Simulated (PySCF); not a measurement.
C₇H₁₁PS

```xyz
20

C     2.4852    0.5457   -1.1601
C     1.7656   -0.3363   -0.2286
C     1.7132   -1.6098    0.1841
P     0.6371   -0.5538    1.1784
S     0.9706   -0.0042    3.0098
C    -1.1284   -0.6667    0.6328
C    -1.8393    0.6725    0.8815
C    -1.6692    0.9963   -0.6085
C    -1.3302   -0.4766   -0.8726
H     3.0261    1.3073   -0.5981
H     3.1922   -0.0293   -1.7571
H     1.7865    1.0578   -1.8221
H     2.1947   -2.5496    0.0025
H    -1.5642   -1.5540    1.1004
H    -1.3525    1.3449    1.5879
H    -2.8796    0.5436    1.1738
H    -2.5448    1.3891   -1.1197
H    -0.8223    1.6564   -0.7908
H    -2.1802   -1.0455   -1.2451
H    -0.4655   -0.6770   -1.5042
```

Geometry: GFN2-xTB.

Method: PySCF 2.14.0, PBE0/pcSseg-1, SCF density, gas phase, non-relativistic.

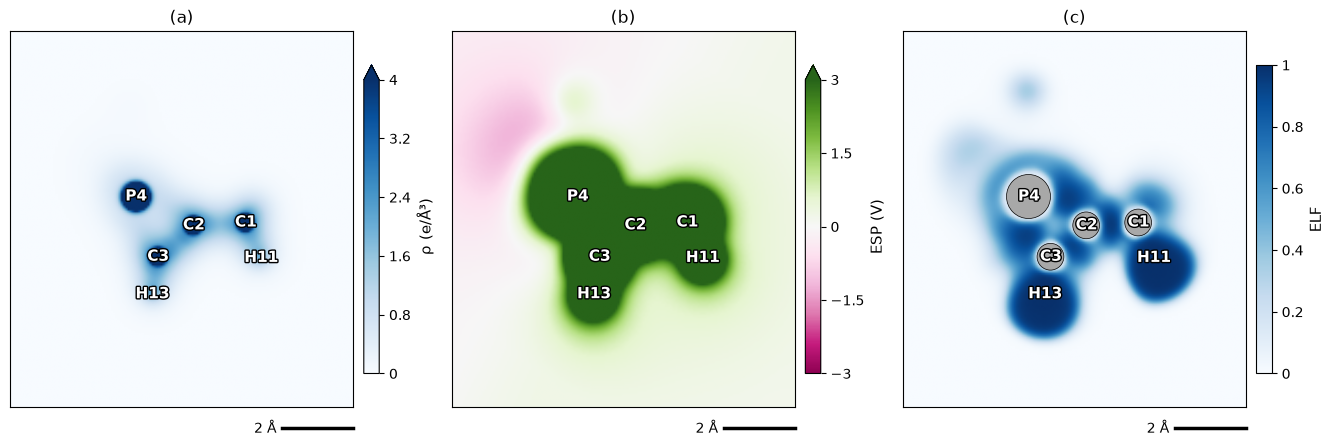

Figure 1. (a) total electron density; (b) electrostatic potential; (c) ELF on the plane of atoms C2, C3 and P4. Grey discs cover the atomic cores in the ELF map.

Interpret the plot.

- Atoms in the plane: C, P and H.
- C–C (1.34 Å): ρ is about 2.2 e/Å³ halfway; the ELF peaks at about 0.90 between the atoms (a multiple bond).
- C–P (1.81 Å): the density is about 1.1 e/Å³ at the midpoint; the ELF peaks at about 0.80 between the atoms; localised, covalent bonding.
- C–H (1.07 Å): the density is about 2 e/Å³ at the midpoint; the ELF climbs to about 1 towards the hydrogen, as it does in any bond to H (an ordinary covalent bond to hydrogen).
- C–C (1.47 Å): ρ is about 1.8 e/Å³ halfway; the ELF peaks at about 0.95 between the atoms (a covalent bond).
- In this plane, outside the dense part of the molecule, the potential is most negative (−1.2 V) near S5, which lies off the plane.

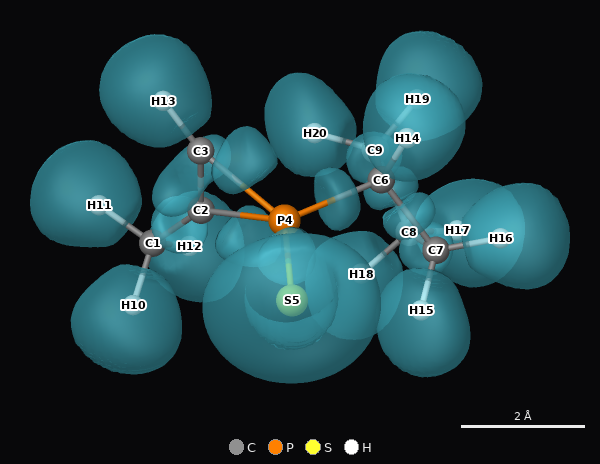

Figure 2. Isosurface of the electron localisation function at 0.8 (cyan), seen from one side. Only the valence region is drawn (cores and ρ < 0.01 e/Å³ removed).

Describe the localisation domains.

At this value the surface marks out six regions between bonded C–C atoms (shared pairs), three regions between bonded C–P atoms (shared pairs), one region between bonded P–S atoms (shared pairs), eleven regions around hydrogen nuclei and one ring or bowl of non-bonding electrons around S.

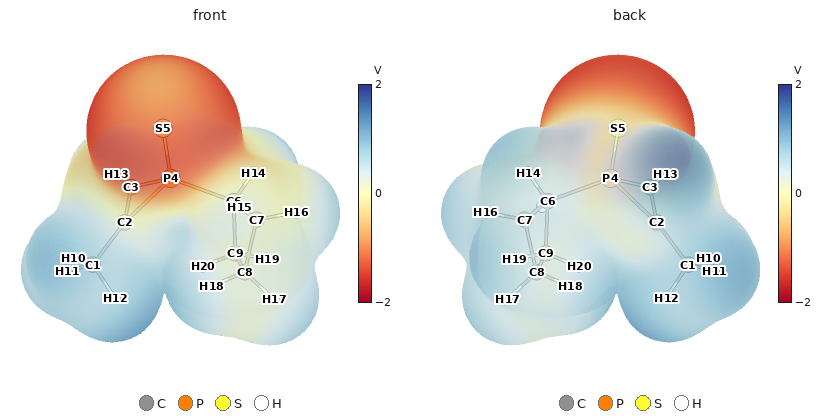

Figure 3. The molecular electrostatic potential painted on the density surface at 0.002 e/bohr³, seen from the front and from behind; red is negative and blue positive.

Describe the electrostatic potential map.

The most negative region (about −1.5 V, or −35 kcal/mol for a unit charge) lies over S5, the most positive (about +1.3 V, or +30 kcal/mol for a unit charge) over H13.

How polar is the molecule by this calculation?

Its dipole moment is 5.00 D.

Timing: the PBE0/pcSseg-1 NMR shielding run behind this (20 atoms in its input) took 54 s on one thread of Intel Xeon Platinum 8488C, with a peak memory of 1 GiB. The host was shared with other jobs.
